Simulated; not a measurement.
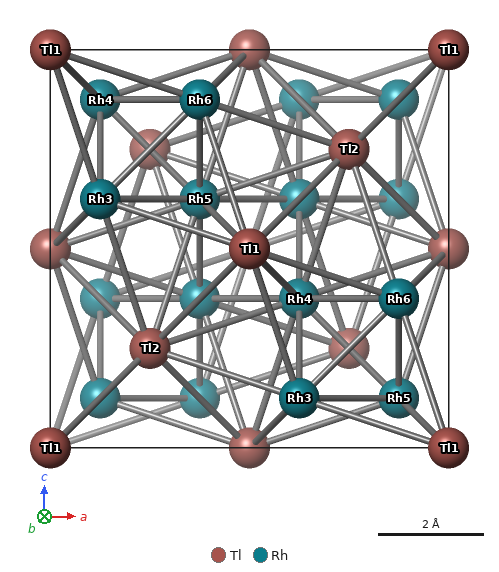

Starting structure of crystalline TlRh2 (built on the cubic Laves (C15)_227 type) (coarse preliminary run). A ball-and-stick model of the conventional cell (4 times the calculation's cell), seen along the b axis. Lengths and directions refer to the drawn axes.

Case: cubic Laves (C15) type (Fd-3m, No. 227).

All numbers below come from an electronic-structure code, DFT PBE, scalar-relativistic, plane waves, PAW.

Input file:
```yaml
crystal:
  lattice:
    - [0.0, 3.8082944989, 3.8082944989]
    - [3.8082944989, 0.0, 3.8082944989]
    - [3.8082944989, 3.8082944989, 0.0]
  atoms:
    - { symbol: Tl, position: [0.0, 0.0, 0.0] }
    - { symbol: Tl, position: [0.25, 0.25, 0.25] }
    - { symbol: Rh, position: [0.625, 0.625, 0.625] }
    - { symbol: Rh, position: [0.125, 0.625, 0.625] }
    - { symbol: Rh, position: [0.625, 0.625, 0.125] }
    - { symbol: Rh, position: [0.625, 0.125, 0.625] }
basis:
  ecutwfc: 420
kpoints:
  mp_grid: { grid: [4, 4, 4] }
hamiltonian:
  xc: pbe
scf:
  occupations: { method: gaussian, width: 0.1 }
  lower_state_search: "off"
output:
  forces: true
  stress: true
  eigenvalues: true
relax:
  adjacent_minimum: "off"
  f_tol: 0.04
  max_steps: 70
  cell: { stress_tol: 0.4 }
```

Run as
```bash
dft run input.yaml --threads 1 --pin off --max-ram 2560MiB --backend cpu --events-out ev --progress --plain --runs-dir out
```

### Predict the outcome.

The atoms keep their places relative to the cell (all moves are under 0.005 Å). Cell: a = b = c 7.617 → 7.534 Å (−1.1 %). Volume −3.2 %. Some distances before and after: Tl1–Tl2 3.298 → 3.262 Å, Tl1–Rh3 3.158 → 3.123 Å, Rh3–Rh4 2.693 → 2.664 Å. The space group stays Fd-3m (No. 227). The energy falls by 9.0 meV per atom in 2 accepted moves (3 points after the start). All forces vanish by symmetry, so only the cell relaxes. Pressure: −4.28 GPa at the start and −0.37 GPa at the end. The SCF was repeated once at an unchanged geometry on a basis and grid sized afresh for the cell, which shifted the energy by 0.3 meV per atom at most.

Final geometry:

```
Tl Rh
1.0
     0.00000    3.76676    3.76676
     3.76676    0.00000    3.76676
     3.76676    3.76676    0.00000
Tl Rh
2 4
Direct
  0.00000 0.00000 0.00000
  0.25000 0.25000 0.25000
  0.62500 0.62500 0.62500
  0.12500 0.62500 0.62500
  0.62500 0.62500 0.12500
  0.62500 0.12500 0.62500
```

The end point in the same view:

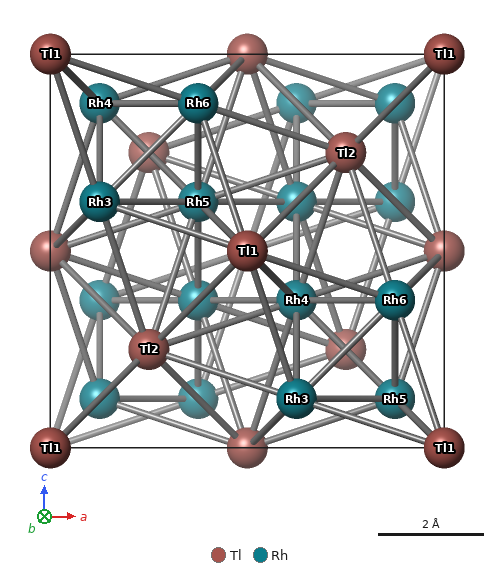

Cost: a run of the PBE cell relaxation behind this (6 atoms in its input) needed 16 s of wall time on one thread of Intel Xeon Platinum 8259CL (Skylake/Cascade Lake), with a peak memory of 0.46 GiB. The host was shared, so the time is rough. The program was a development build.
